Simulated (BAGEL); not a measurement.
**HF/3-21G (density fitting with cc-pvqz-jkfit) run of SiH2F2 (SMILES F[SiH2]F)**

What is the vertical ionisation energy of SiH2F2 at HF/3-21G (density fitting with cc-pvqz-jkfit)? 

The calculation is run with BAGEL 1.2.2.

2 further runs of the same task are left out: 2 set aside as unsound or not needed.

**1. The system as given**

SiH2F2 has 5 atoms, charge 0, and is taken as a singlet. As SMILES, `F[SiH2]F`. Geometry: relaxed at PBE0-D4/def2-TZVP.

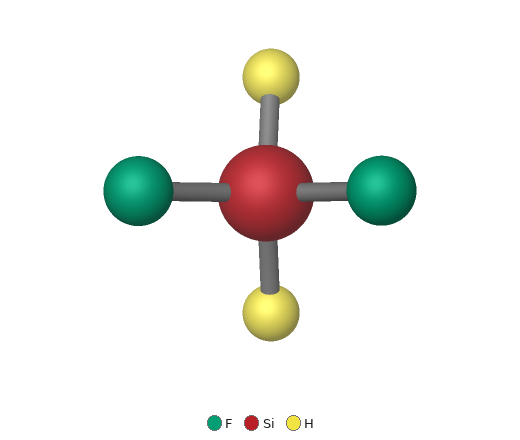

The structure, seen from a chosen angle (fluorine teal, silicon red, hydrogen yellow).

**2. The energy at HF/3-21G (density fitting with cc-pvqz-jkfit)**

File input.json:

```json
{ "bagel": [

{
  "title": "molecule",
  "basis": "3-21g",
  "df_basis": "cc-pvqz-jkfit",
  "angstrom": "true",
  "geometry": [
    { "atom": "F", "xyz": [   -1.079010,    0.538200,    0.980720 ] },
    { "atom": "Si", "xyz": [   -0.005220,   -0.000540,   -0.054090 ] },
    { "atom": "F", "xyz": [    1.247630,   -0.520590,    0.766910 ] },
    { "atom": "H", "xyz": [   -0.590470,   -1.138740,   -0.786300 ] },
    { "atom": "H", "xyz": [    0.427070,    1.121680,   -0.907250 ] }
  ]
},
{ "title": "hf" },
{ "title": "print", "file": "orbitals.molden", "orbitals": "true" }

]}
```

The run is started by

```bash
$ BAGEL_NUM_THREADS=1 BAGEL input.json > input.out
```

Output:

```text
* using 1 threads per process

  ===============================================================
  ===============================================================

  *** Geometry ***

  { "atom" : "F", "xyz" : [     -2.039033,      1.017051,      1.853292 ] },
  { "atom" : "Si", "xyz" : [     -0.009864,     -0.001020,     -0.102215 ] },
  { "atom" : "F", "xyz" : [      2.357679,     -0.983773,      1.449250 ] },
  { "atom" : "H", "xyz" : [     -1.115827,     -2.151907,     -1.485892 ] },
  { "atom" : "H", "xyz" : [      0.807045,      2.119668,     -1.714454 ] },

  Number of auxiliary basis functions:      462

  Since a DF basis is specified, we compute 2- and 3-index integrals:
    o Being stored without compression. Storage requirement is 0.005 GB

  Number of basis functions:       35
  Number of electrons      :       34

    * METHOD: MOLECULE                             0.12

  *** RHF ***

  === Nuclear Repulsion ===
   118.7419306934

      * DIIS with orbital gradients will be used.

  === RHF iteration (3-21g) ===
      0       -486.33120099          0.03671615           0.02
      1       -486.43395378          0.02110430           0.02
      2       -486.47090003          0.00113366           0.02
      3       -486.47119642          0.00017582           0.02
      4       -486.47120520          0.00004344           0.02
      5       -486.47120574          0.00000671           0.02
      6       -486.47120576          0.00000062           0.02
      7       -486.47120576          0.00000010           0.02
      8       -486.47120576          0.00000004           0.02
      9       -486.47120576          0.00000001           0.02
    * SCF iteration converged.

    * Permanent dipole moment:
           (    0.081103,     0.008454,     0.840516) a.u.

    * METHOD: HF                                   0.23

    * METHOD: PRINT                                0.00

  ===============================================================
```

It took 0.52 s on 1 thread of Arm Neoverse V2, shared host.

**3. The doublet cation**

File input.json:

```json
{ "bagel" : [

{
  "title" : "molecule",
  "basis" : "3-21g",
  "df_basis" : "cc-pvqz-jkfit",
  "angstrom" : true,
  "geometry" : [
    { "atom" : "F", "xyz" : [      -1.079010,       0.538200,       0.980720 ] },
    { "atom" : "Si", "xyz" : [      -0.005220,      -0.000540,      -0.054090 ] },
    { "atom" : "F", "xyz" : [       1.247630,      -0.520590,       0.766910 ] },
    { "atom" : "H", "xyz" : [      -0.590470,      -1.138740,      -0.786300 ] },
    { "atom" : "H", "xyz" : [       0.427070,       1.121680,      -0.907250 ] }
  ]
},

{
  "title" : "uhf",
  "charge" : 1,
  "nopen" : 1
},

{
  "title" : "print",
  "file" : "orbitals.molden",
  "orbitals" : true
}

]}
```

The run is started by

```bash
$ BAGEL_NUM_THREADS=1 BAGEL input.json > input.out
```

Output:

```text
* using 1 threads per process

  ===============================================================
  ===============================================================

  *** Geometry ***

  { "atom" : "F", "xyz" : [     -2.039033,      1.017051,      1.853292 ] },
  { "atom" : "Si", "xyz" : [     -0.009864,     -0.001020,     -0.102215 ] },
  { "atom" : "F", "xyz" : [      2.357679,     -0.983773,      1.449250 ] },
  { "atom" : "H", "xyz" : [     -1.115827,     -2.151907,     -1.485892 ] },
  { "atom" : "H", "xyz" : [      0.807045,      2.119668,     -1.714454 ] },

  Number of auxiliary basis functions:      462

  Since a DF basis is specified, we compute 2- and 3-index integrals:
    o Being stored without compression. Storage requirement is 0.005 GB

  Number of basis functions:       35
  Number of electrons      :       34

    * METHOD: MOLECULE                             0.12

  *** Open-shell HF ***

  === Nuclear Repulsion ===
   118.7419306934

      * DIIS with orbital gradients will be used.

  === UHF iteration (3-21g) ===
      0       -485.80066667          0.07762113           0.04
      1       -485.93195213          0.05338281           0.03
      2       -485.97140884          0.03373085           0.03
      3       -485.99513670          0.00133859           0.03
      4       -485.99584316          0.00053274           0.03
      5       -485.99600249          0.00027420           0.03
      6       -485.99603499          0.00008875           0.03
      7       -485.99603800          0.00002781           0.03
      8       -485.99603861          0.00000796           0.03
      9       -485.99603870          0.00000267           0.03
     10       -485.99603871          0.00000067           0.03
     11       -485.99603871          0.00000031           0.03
     12       -485.99603871          0.00000015           0.03
     13       -485.99603871          0.00000006           0.03
     14       -485.99603871          0.00000002           0.03
     15       -485.99603871          0.00000001           0.03
     16       -485.99603871          0.00000001           0.03
    * SCF iteration converged.

    * S^2 (UHF) is 0.7986

    * Permanent dipole moment:
           (    0.226922,     0.023708,     2.351739) a.u.

    * METHOD: UHF                                  0.63

    * METHOD: PRINT                                0.00

  ===============================================================
```

It took 0.93 s on 1 thread of Arm Neoverse V2, shared host.

**4. Results**

Level: HF/3-21G (density fitting with cc-pvqz-jkfit).

```
                                          quantity          value
                      singlet SiH2F2: total energy  -486.47121 Eh
                     singlet SiH2F2: dipole moment         2.15 D
                       singlet SiH2F2: HOMO energy      -13.61 eV
                       singlet SiH2F2: LUMO energy        4.76 eV
                     singlet SiH2F2: HOMO–LUMO gap       18.37 eV
                      doublet cation: total energy  -485.99604 Eh
                              doublet cation: ⟨S²⟩          0.799
vertical ionisation energy (to the doublet cation)      12.930 eV
```

In words: The vertical ionisation energy comes to 12.93 eV (298 kcal/mol). −ε(HOMO) before ionisation, 13.61 eV, is 0.68 eV above this ionisation energy.
